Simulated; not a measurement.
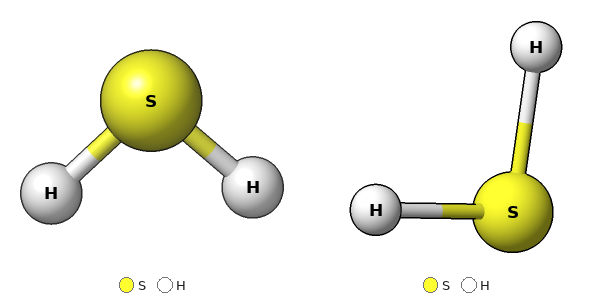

Simulated data, not a measurement (program: the program).

Both panels show the same species.

Describe the molecule.

It has 3 atoms: 2 hydrogen and 1 sulfur (H₂S). The point group is C2v. Coordination: 1 S bent.

Cost: the PBE0-D4/def2-TZVP relaxation behind this (3 atoms in its input) took 0.65 s (wall time) on 4 threads of Arm Neoverse V1. The host was shared with other jobs. The program was a development build.
